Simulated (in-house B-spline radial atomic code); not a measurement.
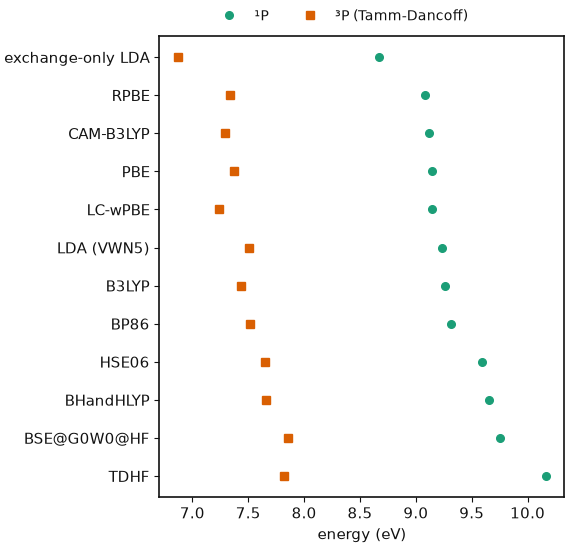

The closed-shell system No²⁺, [Rn] 5f14. All runs are linear response, scalar-relativistic (spin-free X2C), without spin-orbit coupling, computed with an in-house B-spline radial code. The plot shows the lowest ¹P (full response) and ³P (Tamm-Dancoff) excitations, 5f→6d, by B3LYP, BHandHLYP, BP86, BSE@G0W0@HF, CAM-B3LYP, HSE06, LC-wPBE, LDA (VWN5), PBE, RPBE, TDHF and exchange-only LDA.

> How far do the methods spread?

The ¹P energy runs from 8.67 eV (exchange-only LDA) to 10.2 eV (TDHF), the ³P energy from 6.87 eV (exchange-only LDA) to 7.86 eV (BSE@G0W0@HF). The gap between the two (full singlet less Tamm-Dancoff triplet) is smallest for LDA (VWN5) (1.73 eV) and largest for TDHF (2.35 eV). The BSE values tend to lie high, as only levels near the gap carry their own quasiparticle shift. Spin-orbit splitting, absent here, is large and would split and mix these terms.

Timing: 10 timed runs behind this took 12 to 20 s of wall time each (median 13 s), on one thread of Arm Neoverse N1. The hosts were shared, so the times are rough.
